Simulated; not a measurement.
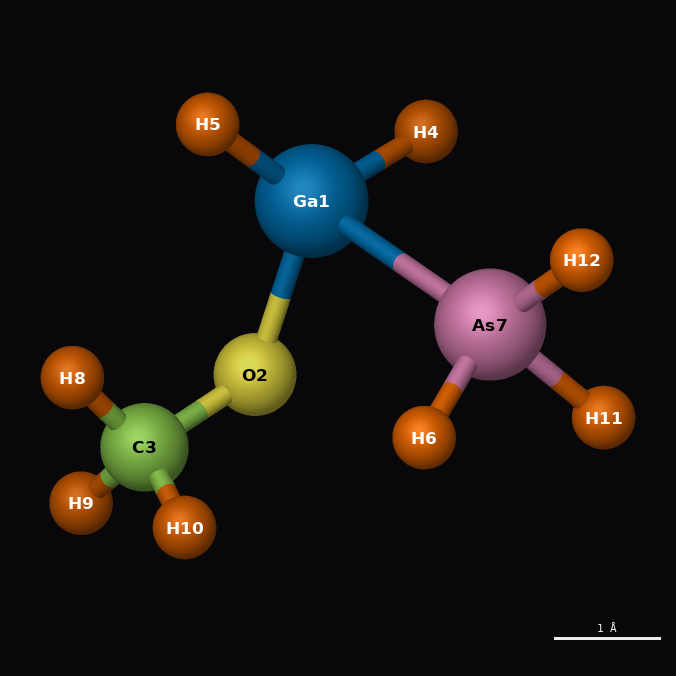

The view is orthographic, and the bar gives the scale. The geometry was computed by an optimisation with PBE0-D4/def2-TZVP.

Reconstruct the coordinates (Å) as seen: x to the right, y up, z towards the viewer, origin at the mean of the atomic positions.

```xyz
12
CH8AsGaO
Ga  -0.03   1.35  -0.74
O   -0.57  -0.29  -1.31
C   -1.61  -0.98  -0.68
H    1.05   2.01  -1.66
H   -1.02   2.07   0.25
H    1.03  -0.88   1.95
As   1.65   0.18   1.08
H   -2.29  -0.32  -0.12
H   -2.21  -1.50  -1.43
H   -1.23  -1.73   0.02
H    2.72  -0.70   0.48
H    2.52   0.79   2.16
```

Run time: a run of the PBE0-D4/def2-TZVP calculation behind this (12 atoms in its input) took 2.5 min on 8 threads of Arm Neoverse V2. The host was shared, and the program was a development build.
